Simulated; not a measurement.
```xyz
12
charge 0, multiplicity 1
Br    0.1356   -0.7159    1.3651
C    -0.0309    0.1593   -0.3007
C    -0.7079   -0.4694   -1.3327
C    -0.8259    0.1794   -2.5527
C    -0.2741    1.4385   -2.7354
C     0.4003    2.0528   -1.6909
C     0.5266    1.4166   -0.4651
H    -1.1362   -1.4522   -1.1832
H    -1.3545   -0.3074   -3.3642
H    -0.3696    1.9404   -3.6908
H     0.8344    3.0368   -1.8259
H     1.0517    1.8903    0.3544
```

What structure does this define?

Formula C₆H₅Br. This geometry has C2v symmetry. All atoms lie on one plane. Coordination: 6 C trigonal planar.

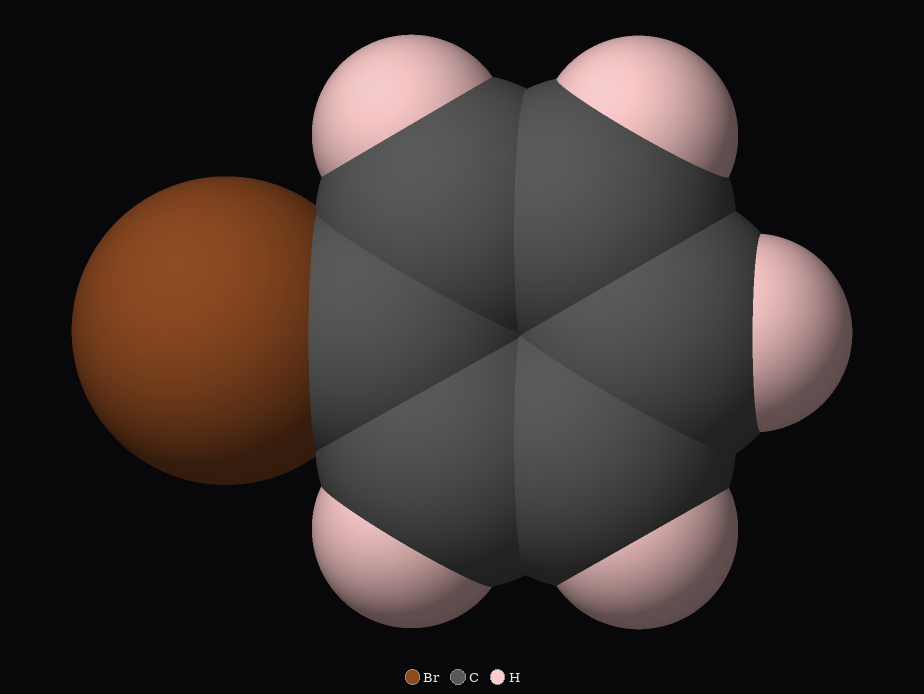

Figure made from data computed with an electronic-structure code.

Run time: the PBE-D4/def2-TZVPP run behind this (12 atoms in its input) took 3.4 s of wall time on one NVIDIA H100 GPU, with 4 threads (processor not recorded). The GPU was shared with other jobs. The program was a development build.
